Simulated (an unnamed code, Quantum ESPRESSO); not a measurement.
# 2H-WS2, 1 layer, rectangular cell: the energy at a withheld member of a series

**Set-up.** Quantum ESPRESSO 7.5, PBE, GBRV ultrasoft. Cell and atoms are first relaxed; each strained cell is then held, the other axis too, and the atoms relax in it. A periodic run with 15 Å of vacuum in the starting cell gives the vacuum levels, and bands follow along a path. The series steps strain along the first axis. Energies count from the lowest.

```tsv
strain along the first axis	energy (eV)
-4 %	0.1477
-3 %	0.0818
-2 %	0.0361
-1 %	0.0095
0 %	0.0000
1 %	0.0065
2 %	0.0278
4 %	0.1104
```

One more run was made and is withheld. What is the energy at 3 %?

**Fit.** The rows at 2 % and 4 % give a slope of (0.1104 − (0.0278))/(4 − (2)) = 0.0413, so a straight line gives 0.0691 eV. A parabola through these and the row at 1 % gives 0.0624 eV.

**Check.** 0.0628 eV. The line misses by +0.0063 and the parabola by −0.0004 eV. The parabola does better.

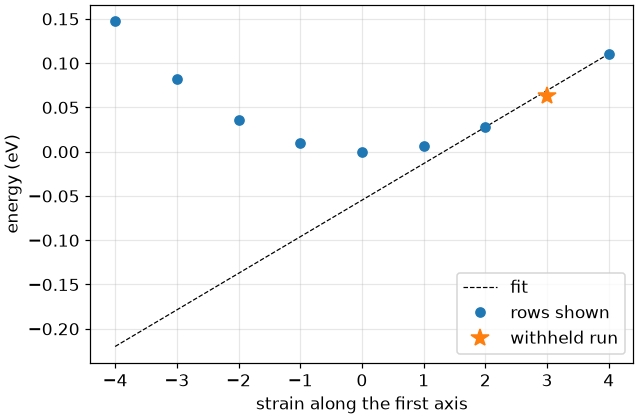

The rows shown, the fit and the withheld run.

**Limits.** Semilocal gaps are too small; the 1×1 cell can't ripple over many cells under compression as a free sheet would. No spin-orbit coupling.

Wall times in the study that this comes from, which may hold more runs than are used here (PBE, WS2, 6 atoms), all on 4 MPI ranks of Arm Neoverse V1, shared host:

| program | run | k-mesh | cutoff | runs | wall time |
| --- | --- | --- | --- | --- | --- |
| Quantum ESPRESSO's pw.x | relaxation of atoms | 10×6×1 | 50 Ry | 9 | 93 s to 6.5 min each |
| Quantum ESPRESSO's pw.x | SCF | 10×6×1 | 40 Ry | 9 | 59 to 69 s each |
| Quantum ESPRESSO's pp.x | post-processing | – | – | 9 | 1.2 to 1.3 s each |
| Quantum ESPRESSO's pw.x | bands at fixed density | – | 40 Ry | 9 | 79 to 84 s each |

Each time is that of one step. Some steps read the files of earlier runs, which need not all be listed here.

[Logs are printed without paths, hosts, clocks, repeated set-up lines and the standing remarks that a program may print on its own settings, such as how far it seeks lower states.]
